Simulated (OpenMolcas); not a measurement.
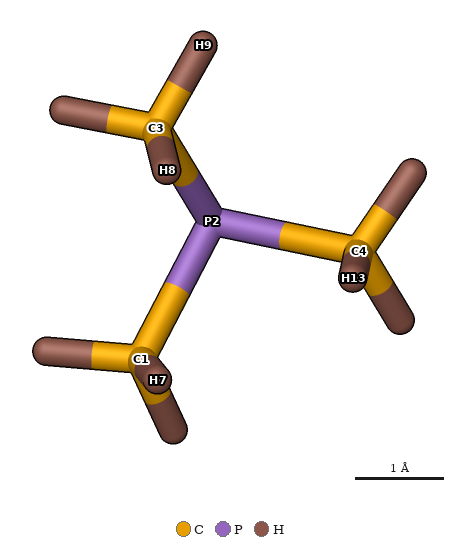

**Figure 1.** The structure as given in the input (stick view, seen at a tilt; atoms are numbered from 1 in the order of the input).

C3H9P: single-point calculation (part 1 of 2)

The run: single-point calculation of C3H9P. Method and program: CASSCF/ANO-R1, sfX2C (OpenMolcas 26.06).

The geometry comes from this level: GFN2-xTB.

What the program printed
```
--- Start Module: gateway ---

                                              &GATEWAY

                       available to each process: 1.9 GB of memory, 1 thread

++    Symmetry information:
      ---------------------

                    Character Table for C1

                             E
                    a        1  x, y, xy, Rz, z, xz, Ry, yz, Rx, I
--

++    Basis set information:
      ----------------------

      Basis set label: C.ANO-R...3S2P1D.

      Electronic valence basis set:
      ------------------
      Associated Effective Charge   6.000000 au
      Associated Actual Charge      6.000000 au
      Nuclear Model: Finite nucleus - Gaussian distribution
        Gaussian exponent, Xi/bohr**(-2):  6.80775E+08

      Shell  nPrim  nBasis  Cartesian Spherical Contaminant
         s      12       3        X
         p       7       2        X
         d       3       1                 X

      Basis set label: P.ANO-R...4S3P1D.

      Electronic valence basis set:
      ------------------
      Associated Effective Charge  15.000000 au
      Associated Actual Charge     15.000000 au
      Nuclear Model: Finite nucleus - Gaussian distribution
        Gaussian exponent, Xi/bohr**(-2):  4.11175E+08

      Shell  nPrim  nBasis  Cartesian Spherical Contaminant
         s      16       4        X
         p      11       3        X
         d       7       1                 X

      Basis set label: C.ANO-R...3S2P1D.

      Electronic valence basis set:
      ------------------
      Associated Effective Charge   6.000000 au
      Associated Actual Charge      6.000000 au
      Nuclear Model: Finite nucleus - Gaussian distribution
        Gaussian exponent, Xi/bohr**(-2):  6.80775E+08

      Shell  nPrim  nBasis  Cartesian Spherical Contaminant
         s      12       3        X
         p       7       2        X
         d       3       1                 X

      Basis set label: H.ANO-R...2S1P.

      Electronic valence basis set:
      ------------------
      Associated Effective Charge   1.000000 au
      Associated Actual Charge      1.000000 au
      Nuclear Model: Finite nucleus - Gaussian distribution
        Gaussian exponent, Xi/bohr**(-2):  2.12482E+09

      Shell  nPrim  nBasis  Cartesian Spherical Contaminant
         s       7       2        X
         p       4       1        X
--

++    Molecular structure info:
      -------------------------

                    ************************************************
                    **** Cartesian Coordinates / bohr, angstrom ****
                    ************************************************

     Center  Label                x              y              z                     x              y              z
        1      C1              -0.962929       2.679726      -1.097232             -0.509560       1.418050      -0.580630
        2      P2               1.266362      -0.014797      -1.293933              0.670130      -0.007830      -0.684720
        3      C3               2.240497      -0.079728       2.070044              1.185620      -0.042190       1.095420
        4      C4              -1.090712      -2.602342      -1.164298             -0.577180      -1.377100      -0.616120
        5      H5              -1.956963       2.862954      -2.888239             -1.035580       1.515010      -1.528390
        6      H6               0.101327       4.407994      -0.766019              0.053620       2.332610      -0.405360
        7      H7              -2.328917       2.413861       0.420162             -1.232410       1.277360       0.222340
        8      H8               0.610325       0.004800       3.325483              0.322970       0.002540       1.759770
        9      H9               3.294964      -1.808355       2.430320              1.743620      -0.956940       1.286070
       10      H10              3.475660       1.521192       2.442244              1.839240       0.804980       1.292380
       11      H11             -0.106940      -4.400681      -0.998947             -0.056590      -2.328740      -0.528620
       12      H12             -2.172240      -2.613019      -2.911917             -1.149500      -1.382750      -1.540920
       13      H13             -2.370435      -2.371606       0.432332             -1.254380      -1.255000       0.228780

                    ***************************************
                    *    InterNuclear Distances / bohr    *
                    ***************************************

               1 C1            2 P2            3 C3            4 C4            5 H5            6 H6
    1 C1       0.000000
    2 P2       3.502696        0.000000
    3 C3       5.282817        3.502784        0.000000
    4 C4       5.284039        3.502570        5.284080        0.000000
    5 H5       2.056546        4.605766        7.131802        5.795845        0.000000
    6 H6       2.056515        4.604028        5.723543        7.122106        3.335794        0.000000
    7 H7       2.058906        4.665033        5.460736        5.404253        3.359397        3.360012
    8 H8       5.402848        4.665810        2.059304        5.463410        7.305501        6.032213
    9 H9       7.121527        4.604578        2.056660        5.725893        8.814246        7.684978
   10 H10      5.794063        4.604267        2.055992        7.131790        7.728374        5.478385
   11 H11      7.132639        4.605318        5.796534        2.056495        7.729968        8.814215
   12 H12      5.724392        4.603544        7.121078        2.055234        5.480254        7.685610
   13 H13      5.462288        4.664851        5.403286        2.059164        6.212710        7.314959

               7 H7            8 H8            9 H9           10 H10          11 H11          12 H12
    7 H7       0.000000
    8 H8       4.783682        0.000000
    9 H9       7.314088        3.360972        0.000000
   10 H10      6.211183        3.360015        3.334467        0.000000
   11 H11      7.306780        6.214775        5.482060        7.729514        0.000000
   12 H12      6.032977        7.314424        7.686176        8.812350        3.334765        0.000000
   13 H13      4.785662        4.785662        6.033735        7.305508        3.359927        3.358803

              13 H13
   13 H13      0.000000

                    *******************************************
                    *    InterNuclear Distances / angstrom    *
                    *******************************************

               1 C1            2 P2            3 C3            4 C4            5 H5            6 H6
    1 C1       0.000000
    2 P2       1.853547        0.000000
    3 C3       2.795546        1.853594        0.000000
    4 C4       2.796193        1.853480        2.796215        0.000000
    5 H5       1.088277        2.437266        3.773987        3.067029        0.000000
    6 H6       1.088261        2.436347        3.028769        3.768856        1.765226        0.000000
    7 H7       1.089526        2.468629        2.889697        2.859808        1.777716        1.778042
    8 H8       2.859064        2.469040        1.089737        2.891112        3.865905        3.192110
    9 H9       3.768550        2.436638        1.088338        3.030012        4.664298        4.066715
   10 H10      3.066086        2.436473        1.087984        3.773981        4.089679        2.899037
   11 H11      3.774430        2.437029        3.067393        1.088250        4.090523        4.664282
   12 H12      3.029218        2.436090        3.768312        1.087583        2.900025        4.067050
   13 H13      2.890519        2.468533        2.859296        1.089662        3.287625        3.870910

               7 H7            8 H8            9 H9           10 H10          11 H11          12 H12
    7 H7       0.000000
    8 H8       2.531415        0.000000
    9 H9       3.870449        1.778550        0.000000
   10 H10      3.286816        1.778043        1.764524        0.000000
   11 H11      3.866581        3.288717        2.900981        4.090283        0.000000
   12 H12      3.192514        3.870627        4.067349        4.663295        1.764681        0.000000
   13 H13      2.532463        2.532463        3.192915        3.865908        1.777997        1.777402

              13 H13
   13 H13      0.000000

                    **************************************
                    *    Valence Bond Angles / degree    *
                    **************************************
                          Atom centers                 Phi
                      5 H5       1 C1       6 H6       108.39
                      5 H5       1 C1       7 H7       109.43
                      6 H6       1 C1       7 H7       109.46
                      8 H8       3 C3       9 H9       109.49
                      8 H8       3 C3      10 H10      109.47
                      9 H9       3 C3      10 H10      108.34
                     11 H11      4 C4      12 H12      108.39
                     11 H11      4 C4      13 H13      109.45
                     12 H12      4 C4      13 H13      109.44
--

            Nuclear Potential Energy            177.67263619 au

--- Stop Module: gateway /rc=_RC_ALL_IS_WELL_ ---
--- Module gateway spent 1 second ---

--- Start Module: seward ---

                                              &SEWARD

                       available to each process: 1.9 GB of memory, 1 thread

               SEWARD will generate:
                  Multipole Moment integrals up to order  2
                  Kinetic Energy integrals
                  Nuclear Attraction integrals (finite nuclei - Gaussian type)
                  One-Electron Hamiltonian integrals
                  Velocity integrals
                  Relativistic X2C integrals
                  Orbital angular momentum around (  0.5260  -0.0062  -0.5376 )
                  Velocity quadrupole around (  0.5260  -0.0062  -0.5376 )
                  Atomic mean-field integrals
                  RI decomposed two-electron repulsion integrals stored Cholesky style
                   - acCD auxiliary basis
                   - CD Threshold:   1.00E-04

                   Integrals are discarded if absolute value <: 1.00E-14
                   Integral cutoff threshold is set to       <: 1.00E-16

            Nuclear Potential Energy            177.67263619 au

      Basis set specifications :
      Symmetry species         a
      Basis functions          105

--- Stop Module: seward /rc=_RC_ALL_IS_WELL_ ---
--- Module seward spent 5 seconds ---

--- Start Module: rasscf ---

                                              &RASSCF

                       available to each process: 1.9 GB of memory, 1 thread

      Header of the ONEINT file:
      --------------------------

      OrdInt status: non-squared

      Cartesian coordinates in angstrom:
      -----------------------------------------------------
      No.  Label        X            Y            Z
      -----------------------------------------------------
       1   C1        -0.50956000   1.41805000  -0.58063000
       2   P2         0.67013000  -0.00783000  -0.68472000
       3   C3         1.18562000  -0.04219000   1.09542000
       4   C4        -0.57718000  -1.37710000  -0.61612000
       5   H5        -1.03558000   1.51501000  -1.52839000
       6   H6         0.05362000   2.33261000  -0.40536000
       7   H7        -1.23241000   1.27736000   0.22234000
       8   H8         0.32297000   0.00254000   1.75977000
       9   H9         1.74362000  -0.95694000   1.28607000
      10   H10        1.83924000   0.80498000   1.29238000
      11   H11       -0.05659000  -2.32874000  -0.52862000
      12   H12       -1.14950000  -1.38275000  -1.54092000
      13   H13       -1.25438000  -1.25500000   0.22878000
      -----------------------------------------------------
      Nuclear repulsion energy =  177.67263619

++    Wave function specifications:
      -----------------------------

      Number of closed shell electrons          38
      Number of electrons in active shells       4
      Max number of holes in RAS1 space          0
      Max nr of electrons in RAS3 space          0
      Number of inactive orbitals               19
      Number of active orbitals                  5
      Number of secondary orbitals              81
      Spin quantum number                      0.0
      State symmetry                             1
--

++    Orbital specifications:
      -----------------------

      Symmetry species                           1
                                                 a
      Frozen orbitals                            0
      Inactive orbitals                         19
      Active orbitals                            5
      RAS1 orbitals                              0
      RAS2 orbitals                              5
      RAS3 orbitals                              0
      Secondary orbitals                        81
      Deleted orbitals                           0
      Number of basis functions                105
--

++    CI expansion specifications:
      ----------------------------

      Number of CSFs                            50
      Number of spin combinations               55
      Number of determinants                   100
      Number of root(s) required                 1
      Root chosen for geometry opt.              1
      CI root used                               1

      highest root included in the CI            1
      max. size of the explicit Hamiltonian     50
--

++    Optimization specifications:
      ----------------------------
```

The OpenMolcas run behind this (13 atoms in its input) took 28 s on one thread of Arm Neoverse N1. Launch command: `pymolcas step2.input > step2.log`. The host was shared with other jobs.
